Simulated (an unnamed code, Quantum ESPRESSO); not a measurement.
# Os(0001), 4 layers, one monolayer of Pt on hcp sites: vacuum level and surface dipole, part 4 of 6

How much energy does it take to lift an electron out of Os(0001), 4 layers, one monolayer of Pt on hcp sites, and how far do the settings matter?

Quantum ESPRESSO 7.5; plane-wave DFT, PBE, GBRV ultrasoft pseudopotentials; geometry and cross-check by the unnamed code with PAW datasets.

So far. Step 8 (Ground state: open boundaries by the effective …): The upper level is 5.425 eV against 5.419 eV from the periodic run.

## (9) SCF with pw.x: PBEsol, PseudoDojo norm-conserving

The geometry stays; functional or pseudopotentials change.

Level of this step: plane-wave DFT, PBEsol, PseudoDojo norm-conserving pseudopotentials (Quantum ESPRESSO 7.5).

dojo-pbesol.in reads:

```
&control
  prefix = 'dojo-pbesol'
  outdir = './out'
  pseudo_dir = './pseudo'
  calculation = 'scf'
  tprnfor = .true.
/
&system
  ibrav = 0
  nat = 5
  ntyp = 2
  ecutwfc = 76
  ecutrho = 304
  occupations = 'smearing'
  smearing = 'mv'
  degauss = 0.02
  assume_isolated = 'esm'
  esm_bc = 'bc1'
/
&electrons
  conv_thr = 1e-07
  mixing_beta = 0.4
  electron_maxstep = 120
  mixing_mode = 'local-TF'
/
ATOMIC_SPECIES
  Os  190.2300  Os.dojo-sr-pbesol-0.4.1-standard.upf
  Pt  195.0840  Pt.dojo-sr-pbesol-0.4.1-standard.upf
CELL_PARAMETERS angstrom
  2.74000000001769 0.00000000000000 0.00000000000000
  1.37000000000884 2.37290960638468 0.00000000000000
  0.00000000000000 0.00000000000000 25.48969000000000
ATOMIC_POSITIONS crystal
  Os  0.666666666667 0.666666666667 -0.172090067862
  Os  -0.000000000000 -0.000000000000 -0.087223206062
  Os  0.666666666667 0.666666666667 -0.001711080989
  Os  -0.000000000000 -0.000000000000 0.081340935131
  Pt  0.666666666667 0.666666666667 0.172090067862
K_POINTS automatic
  12 12 1 0 0 0
```

Launch:

```sh
$ OMP_NUM_THREADS=1 mpirun -n 4 pw.x -nk 4 -in dojo-pbesol.in > dojo-pbesol.out
```

The log of the run:

```text
[banner, memory and clock lines left out]
Program PWSCF v.7.5 starts
[citation notice left out]

[...]
Message from routine setup:
[...]
bravais-lattice index     =            0
     lattice parameter (alat)  =       5.1778  a.u.
     unit-cell volume          =    1118.3891 (a.u.)^3
     number of atoms/cell      =            5
     number of atomic types    =            2
     number of electrons       =        82.00
     number of Kohn-Sham states=           49
     kinetic-energy cutoff     =      76.0000  Ry
     charge density cutoff     =     304.0000  Ry
     scf convergence threshold =      1.0E-07
     mixing beta               =       0.4000
     number of iterations used =            8  local-TF  mixing
     Exchange-correlation= PBESOL
                           (   1   4  10   8   0   0   0)

     Effective Screening Medium Method
     Boundary Conditions: Vacuum-Slab-Vacuum
     total charge in unit cell        =   0.0000
     grid points for fit at edges     =        4

[...]
PseudoPot. # 1 for Os read from file:
     ./pseudo/Os.dojo-sr-pbesol-0.4.1-standard.upf
     Pseudo is Norm-conserving + core correction, Zval = 16.0
     Generated using ONCVPSP code by D. R. Hamann
     Using radial grid of 1328 points,  8 beta functions with:
                l(1) =   0
                l(2) =   0
                l(3) =   1
                l(4) =   1
                l(5) =   2
                l(6) =   2
                l(7) =   3
                l(8) =   3

     PseudoPot. # 2 for Pt read from file:
     ./pseudo/Pt.dojo-sr-pbesol-0.4.1-standard.upf
     Pseudo is Norm-conserving + core correction, Zval = 18.0
     Generated using ONCVPSP code by D. R. Hamann
     Using radial grid of 1358 points,  8 beta functions with:
                l(1) =   0
                l(2) =   0
                l(3) =   1
                l(4) =   1
                l(5) =   2
                l(6) =   2
                l(7) =   3
                l(8) =   3

     atomic species   valence    mass     pseudopotential
     Os               16.00   190.23000     Os( 1.00)
     Pt               18.00   195.08400     Pt( 1.00)

      6 Sym. Ops. (no inversion) found

[...]
number of k points=    19  Marzari-Vanderbilt smearing, width (Ry)=  0.0200
[...]
Dense  grid:   100161 G-vectors     FFT dimensions: (  30,  30, 270)

     Initial potential from superposition of free atoms

     starting charge      81.9991, renormalised to      82.0000

     negative rho (up, down):  4.132E-05 0.000E+00
     Starting wfcs are   50 randomized atomic wfcs

     Self-consistent Calculation

     iteration #  1     ecut=    76.00 Ry     beta= 0.40
     Davidson diagonalization with overlap
     ethr =  1.00E-02,  avg # of iterations =  5.1

     negative rho (up, down):  2.973E-08 0.000E+00

     total energy              =   -1069.53986838 Ry
     estimated scf accuracy    <      10.25285976 Ry

     iteration #  2     ecut=    76.00 Ry     beta= 0.40
[...]
total energy              =   -1069.81304552 Ry
     estimated scf accuracy    <       0.17136746 Ry

     iteration #  3     ecut=    76.00 Ry     beta= 0.40
[...]
c_bands:  4 eigenvalues not converged
     c_bands:  3 eigenvalues not converged
[...]
total energy              =   -1070.33632868 Ry
     estimated scf accuracy    <       0.31967872 Ry

     iteration #  4     ecut=    76.00 Ry     beta= 0.40
[...]
total energy              =   -1070.23621001 Ry
     estimated scf accuracy    <       0.30195823 Ry

     iteration #  5     ecut=    76.00 Ry     beta= 0.40
[...]
total energy              =   -1070.23931199 Ry
     estimated scf accuracy    <       0.05259758 Ry

     iteration #  6     ecut=    76.00 Ry     beta= 0.40
[...]
c_bands:  2 eigenvalues not converged
[...]
total energy              =   -1070.25767686 Ry
     estimated scf accuracy    <       0.01338362 Ry

[...]
iteration # 29     ecut=    76.00 Ry     beta= 0.40
[...]
c_bands:  1 eigenvalues not converged
[...]
negative rho (up, down):  4.562E-05 0.000E+00

[...]
total energy              =   -1070.26704066 Ry
     estimated scf accuracy    <       0.00000029 Ry

     iteration # 30     ecut=    76.00 Ry     beta= 0.40
[...]
negative rho (up, down):  4.429E-05 0.000E+00

[...]
total energy              =   -1070.26704132 Ry
     estimated scf accuracy    <       0.00000023 Ry

     iteration # 31     ecut=    76.00 Ry     beta= 0.40
[...]
negative rho (up, down):  3.247E-05 0.000E+00

[...]
total energy              =   -1070.26704648 Ry
     estimated scf accuracy    <       0.00000015 Ry

     iteration # 32     ecut=    76.00 Ry     beta= 0.40
[...]
End of self-consistent calculation

          k = 0.0000 0.0000 0.0000 ( 12463 PWs)   bands (ev):

  -104.0945 -92.3642 -92.3122 -92.1684 -91.8645 -58.0677 -58.0677 -58.0226
   -52.1433 -51.7606 -51.3467 -51.3467 -51.3159 -51.2657 -51.2657 -51.0999
   -51.0999 -51.0756 -50.7795 -50.7795 -16.0733 -14.8503 -13.7286 -13.1194
   -12.9849  -9.3840  -9.0055  -9.0055  -8.8172  -8.8172  -8.6889  -8.6831
    -8.6831  -8.5501  -8.1512  -8.1512  -7.7488  -7.7488  -7.7338  -6.8373
    -6.8373  -6.1392  -6.1392  -5.9198  -5.2423  -5.1179  -5.1179  -4.1657
    -4.1657

          k = 0.0000 0.0962 0.0000 ( 12503 PWs)   bands (ev):

  -104.0928 -92.3595 -92.3089 -92.1651 -91.8609 -58.0957 -58.0745 -58.0190
   -52.1257 -51.7610 -51.3889 -51.3741 -51.3617 -51.2765 -51.2618 -51.1498
   -51.1102 -51.0735 -50.8261 -50.7907 -15.7998 -14.5919 -13.4633 -12.8676
   -12.7093  -9.5512  -9.1819  -9.1078  -9.0457  -8.8220  -8.7997  -8.6053
    -8.4936  -8.4817  -8.2728  -8.0121  -7.9483  -7.6225  -7.5765  -7.1766
    -6.9296  -6.5682  -6.1902  -6.0664  -5.5455  -5.1744  -4.7840  -4.1597
    -3.7908

[...]
the Fermi energy is    -5.5256 ev

!    total energy              =   -1070.26706423 Ry
     estimated scf accuracy    <       0.00000005 Ry
     smearing contrib. (-TS)   =       0.00094478 Ry
     internal energy E=F+TS    =   -1070.26800902 Ry

     The total energy is F=E-TS. E is the sum of the following terms:
     one-electron contribution =   24874.85788046 Ry
     hartree contribution      =  -12471.03809549 Ry
     xc contribution           =    -211.20704832 Ry
     ewald contribution        =  -13262.88074567 Ry

     convergence has been achieved in  32 iterations

     Forces acting on atoms (cartesian axes, Ry/au):

     atom    1 type  1   force =     0.00000000    0.00000000    0.03835992
     atom    2 type  1   force =     0.00000000    0.00000000   -0.01895754
     atom    3 type  1   force =     0.00000000    0.00000000    0.00135970
     atom    4 type  1   force =     0.00000000    0.00000000   -0.00649561
     atom    5 type  2   force =     0.00000000    0.00000000   -0.01410929

     Total force =     0.045541     Total SCF correction =     0.002901

[...]
```

Numbers from this step:

| Quantity | Value |
| --- | --- |
| free energy | -14561.7252 eV |
| Fermi energy | -5.526 eV |
| vacuum line at the lower end of the cell, over the Fermi level | 5.491 eV |
| vacuum line at the upper end of the cell, over the Fermi level | 5.561 eV |

The potential energy, planar mean oscillates, so the rows of the table below give means over windows of 2.17 Å about each position, cut where the curve ends. Its maxima inside the range that stand out by 2 % of the span (Å: eV): -3.3: -2.54, -1.1: -2.66, 1.0: -3.26, 3.3: -0.678. Its minima: -4.3: -38.6, -2.3: -39.2, 0.0: -39.2, 2.1: -39.2, 4.3: -39.8.

Electrostatic potential energy of an electron; zero at the Fermi level. The potential energy, planar mean by z; means over each step:

| z (Å) | potential energy, planar mean (eV) |
| --- | --- |
| -11.66 | 5.49 |
| -9.49 | 5.49 |
| -7.32 | 5.38 |
| -5.15 | -12.7 |
| -2.98 | -18.4 |
| -0.81 | -18.4 |
| 1.36 | -19.1 |
| 3.53 | -15.9 |
| 5.70 | -1.60 |
| 7.88 | 5.55 |
| 10.04 | 5.56 |
| 12.21 | 5.56 |

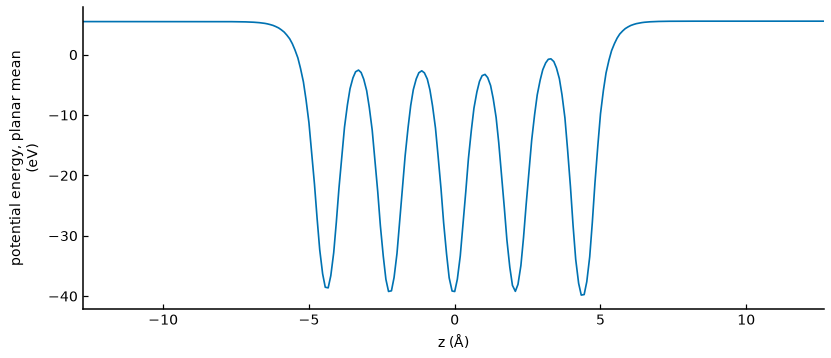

Potential energy, planar mean, plotted against z.

The upper face goes from 5.425 eV (PBE, GBRV) to 5.561 eV, a change of +0.135 eV.

## (10) Ground state: RPBE, GBRV ultrasoft

Level of this step: plane-wave DFT, RPBE, GBRV ultrasoft pseudopotentials made under PBE (Quantum ESPRESSO 7.5). input_dft overrides the functional of the files.

gbrv-rpbe.in, as its differences from the input of step 9:

```diff
@@ -1,3 +1,3 @@
 &control
-  prefix = 'dojo-pbesol'
+  prefix = 'gbrv-rpbe'
   outdir = './out'
@@ -11,4 +11,5 @@
   ntyp = 2
-  ecutwfc = 76
-  ecutrho = 304
+  ecutwfc = 40
+  ecutrho = 200
+  input_dft = 'rpbe'
   occupations = 'smearing'
@@ -26,4 +27,4 @@
 ATOMIC_SPECIES
-  Os  190.2300  Os.dojo-sr-pbesol-0.4.1-standard.upf
-  Pt  195.0840  Pt.dojo-sr-pbesol-0.4.1-standard.upf
+  Os  190.2300  os_pbe_v1.2.uspp.F.UPF
+  Pt  195.0840  pt_pbe_v1.4.uspp.F.UPF
 CELL_PARAMETERS angstrom
```

Launch:

```sh
$ OMP_NUM_THREADS=1 mpirun -n 4 pw.x -nk 4 -in gbrv-rpbe.in > gbrv-rpbe.out
```

The log of the run:

```text
[banner, memory and clock lines left out]
Program PWSCF v.7.5 starts
[citation notice left out]

[...]
Message from routine setup:
[...]
bravais-lattice index     =            0
     lattice parameter (alat)  =       5.1778  a.u.
     unit-cell volume          =    1118.3891 (a.u.)^3
     number of atoms/cell      =            5
     number of atomic types    =            2
     number of electrons       =        80.00
     number of Kohn-Sham states=           48
     kinetic-energy cutoff     =      40.0000  Ry
     charge density cutoff     =     200.0000  Ry
     scf convergence threshold =      1.0E-07
     mixing beta               =       0.4000
     number of iterations used =            8  local-TF  mixing
     Exchange-correlation= RPBE
                           (   1   4  44   4   0   0   0)

     Effective Screening Medium Method
     Boundary Conditions: Vacuum-Slab-Vacuum
     total charge in unit cell        =   0.0000
     grid points for fit at edges     =        4

[...]
PseudoPot. # 1 for Os read from file:
     ./pseudo/os_pbe_v1.2.uspp.F.UPF
     Pseudo is Ultrasoft + core correction, Zval = 16.0
     Generated by new atomic code, or converted to UPF format
     Using radial grid of  983 points,  8 beta functions with:
                l(1) =   0
                l(2) =   0
                l(3) =   1
                l(4) =   1
                l(5) =   2
                l(6) =   2
                l(7) =   3
                l(8) =   3
     Q(r) pseudized with  8 coefficients,  rinner =    1.150   1.150   1.150
                                                       1.150   1.150   1.150
                                                       1.150

     PseudoPot. # 2 for Pt read from file:
     ./pseudo/pt_pbe_v1.4.uspp.F.UPF
     Pseudo is Ultrasoft + core correction, Zval = 16.0
     Generated by new atomic code, or converted to UPF format
     Using radial grid of  985 points,  6 beta functions with:
                l(1) =   0
                l(2) =   0
                l(3) =   1
                l(4) =   1
                l(5) =   2
                l(6) =   2
     Q(r) pseudized with  8 coefficients,  rinner =    1.300   1.300   1.300
                                                       1.300   1.300

     atomic species   valence    mass     pseudopotential
     Os               16.00   190.23000     Os( 1.00)
     Pt               16.00   195.08400     Pt( 1.00)

      6 Sym. Ops. (no inversion) found

[...]
number of k points=    19  Marzari-Vanderbilt smearing, width (Ry)=  0.0200
[...]
Dense  grid:    53443 G-vectors     FFT dimensions: (  24,  24, 225)

     Smooth grid:    38353 G-vectors     FFT dimensions: (  24,  24, 200)

     Initial potential from superposition of free atoms

     starting charge      77.4998, renormalised to      80.0000

     negative rho (up, down):  6.810E-01 0.000E+00
     Starting wfcs are   64 randomized atomic wfcs

     Self-consistent Calculation

     iteration #  1     ecut=    40.00 Ry     beta= 0.40
     Davidson diagonalization with overlap
     ethr =  1.00E-02,  avg # of iterations =  1.9

     negative rho (up, down):  6.409E-01 0.000E+00

     total energy              =   -1004.46999259 Ry
     estimated scf accuracy    <      42.48043553 Ry

     iteration #  2     ecut=    40.00 Ry     beta= 0.40
[...]
negative rho (up, down):  6.474E-01 0.000E+00

[...]
total energy              =   -1004.97109915 Ry
     estimated scf accuracy    <       0.87626766 Ry

     iteration #  3     ecut=    40.00 Ry     beta= 0.40
[...]
negative rho (up, down):  6.643E-01 0.000E+00

[...]
total energy              =   -1005.01602926 Ry
     estimated scf accuracy    <       0.55292356 Ry

     iteration #  4     ecut=    40.00 Ry     beta= 0.40
[...]
negative rho (up, down):  6.816E-01 0.000E+00

[...]
total energy              =   -1004.97998993 Ry
     estimated scf accuracy    <       0.14602020 Ry

     iteration #  5     ecut=    40.00 Ry     beta= 0.40
[...]
c_bands:  5 eigenvalues not converged
[...]
negative rho (up, down):  6.772E-01 0.000E+00

[...]
total energy              =   -1005.09178202 Ry
     estimated scf accuracy    <       0.04222211 Ry

     iteration #  6     ecut=    40.00 Ry     beta= 0.40
[...]
negative rho (up, down):  6.780E-01 0.000E+00

[...]
total energy              =   -1005.09841240 Ry
     estimated scf accuracy    <       0.01165184 Ry

[...]
iteration # 19     ecut=    40.00 Ry     beta= 0.40
[...]
negative rho (up, down):  6.609E-01 0.000E+00

[...]
total energy              =   -1005.10906841 Ry
     estimated scf accuracy    <       0.00000210 Ry

     iteration # 20     ecut=    40.00 Ry     beta= 0.40
[...]
negative rho (up, down):  6.608E-01 0.000E+00

[...]
total energy              =   -1005.10912454 Ry
     estimated scf accuracy    <       0.00000114 Ry

     iteration # 21     ecut=    40.00 Ry     beta= 0.40
[...]
negative rho (up, down):  6.608E-01 0.000E+00

[...]
total energy              =   -1005.10912108 Ry
     estimated scf accuracy    <       0.00000015 Ry

     iteration # 22     ecut=    40.00 Ry     beta= 0.40
[...]
c_bands:  1 eigenvalues not converged
[...]
negative rho (up, down):  6.608E-01 0.000E+00

[...]
End of self-consistent calculation

          k = 0.0000 0.0000 0.0000 (  4765 PWs)   bands (ev):

   -92.1414 -92.0896 -91.9360 -91.6240 -57.8204 -57.8204 -57.7803 -51.9270
   -51.5462 -51.1392 -51.1392 -51.1035 -51.0591 -51.0591 -50.8861 -50.8861
   -50.8632 -50.5592 -50.5592 -15.7456 -14.5142 -13.3933 -12.7889 -12.6605
    -9.0794  -8.6958  -8.6958  -8.5182  -8.5182  -8.3909  -8.3861  -8.3861
    -8.2544  -7.8546  -7.8546  -7.4511  -7.4511  -7.4348  -6.5545  -6.5545
    -5.8585  -5.8585  -5.6044  -4.9395  -4.8381  -4.8381  -3.8876  -3.8867

          k = 0.0000 0.0962 0.0000 (  4747 PWs)   bands (ev):

   -92.1367 -92.0864 -91.9327 -91.6205 -57.8481 -57.8271 -57.7767 -51.9094
   -51.5467 -51.1809 -51.1638 -51.1541 -51.0697 -51.0529 -50.9355 -50.8964
   -50.8611 -50.6055 -50.5704 -15.4727 -14.2560 -13.1284 -12.5384 -12.3860
    -9.2480  -8.8709  -8.8099  -8.7490  -8.5132  -8.5000  -8.3071  -8.1971
    -8.1858  -7.9759  -7.7149  -7.6524  -7.3256  -7.2803  -6.8884  -6.6449
    -6.2759  -5.9088  -5.7741  -5.2464  -4.8946  -4.4956  -3.8821  -3.5141

[...]
the Fermi energy is    -5.2385 ev

!    total energy              =   -1005.10907708 Ry
     estimated scf accuracy    <       0.00000010 Ry
     smearing contrib. (-TS)   =       0.00101203 Ry
     internal energy E=F+TS    =   -1005.11008911 Ry

     The total energy is F=E-TS. E is the sum of the following terms:
     one-electron contribution =   23428.64148684 Ry
     hartree contribution      =  -11743.59077558 Ry
     xc contribution           =    -206.85529311 Ry
     ewald contribution        =  -12483.30550726 Ry

     convergence has been achieved in  22 iterations

     negative rho (up, down):  6.608E-01 0.000E+00

     Forces acting on atoms (cartesian axes, Ry/au):

     atom    1 type  1   force =     0.00000000    0.00000000    0.01378131
     atom    2 type  1   force =     0.00000000    0.00000000   -0.01882990
     atom    3 type  1   force =     0.00000000    0.00000000   -0.00020981
     atom    4 type  1   force =     0.00000000    0.00000000   -0.00304316
     atom    5 type  2   force =     0.00000000    0.00000000    0.00797884

     Total force =     0.024849     Total SCF correction =     0.001944

[...]
```

Numbers from this step:

| Quantity | Value |
| --- | --- |
| free energy | -13675.2057 eV |
| Fermi energy | -5.239 eV |
| vacuum line at the lower end of the cell, over the Fermi level | 5.227 eV |
| vacuum line at the upper end of the cell, over the Fermi level | 5.250 eV |

The potential energy, planar mean oscillates, so the rows of the table below give means over windows of 1.13 Å about each position, cut where the curve ends. Its maxima inside the range that stand out by 2 % of the span (Å: eV): -4.4: -10.6, -3.3: -2.83, -2.3: -11.3, -1.1: -2.93, 0.0: -11.3, 1.0: -3.51, 2.0: -11.0, 3.3: -0.914. Its minima: -4.8: -13.7, -4.0: -14.0, -2.6: -14.5, -1.8: -14.6, -0.5: -14.6, 0.3: -14.5, 1.7: -14.3, 2.5: -14.4, 4.4: -26.0.

Electrostatic potential energy of an electron; zero at the Fermi level. The potential energy, planar mean by z; means over each step:

| z (Å) | potential energy, planar mean (eV) |
| --- | --- |
| -12.12 | 5.23 |
| -11.00 | 5.23 |
| -9.87 | 5.23 |
| -8.74 | 5.23 |
| -7.61 | 5.20 |
| -6.48 | 4.74 |
| -5.35 | -3.28 |
| -4.22 | -12.0 |
| -3.09 | -7.67 |
| -1.96 | -11.9 |
| -0.83 | -8.21 |
| 0.30 | -11.4 |
| 1.43 | -9.25 |
| 2.56 | -9.88 |
| 3.69 | -10.1 |
| 4.82 | -15.1 |
| 5.95 | 3.83 |
| 7.08 | 5.19 |
| 8.21 | 5.25 |
| 9.34 | 5.25 |
| 10.47 | 5.25 |
| 11.60 | 5.25 |

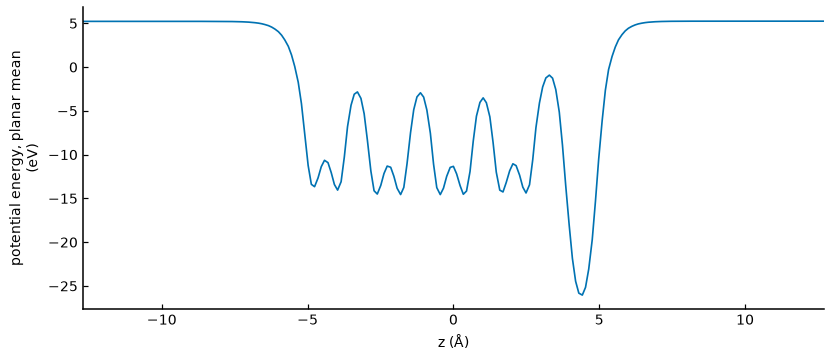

Potential energy, planar mean, plotted against z.

The upper face goes from 5.425 eV (PBE, GBRV) to 5.250 eV, a change of -0.175 eV.

[end of part 4 of 6]

[Logs are printed without paths, hosts, clocks, repeated set-up lines and the standing remarks that a program may print on its own settings, such as how far it seeks lower states.]

[Hosts, paths, dates, database ids (printed as entryN), source tags and the programs' standing remarks are cut or masked in the printed files.]

[Maps of the electrostatic potential energy from the unnamed code leave out the sawtooth potential of an applied field or a dipole correction, so their vacuum need not be flat; planar profiles and work functions include it.]
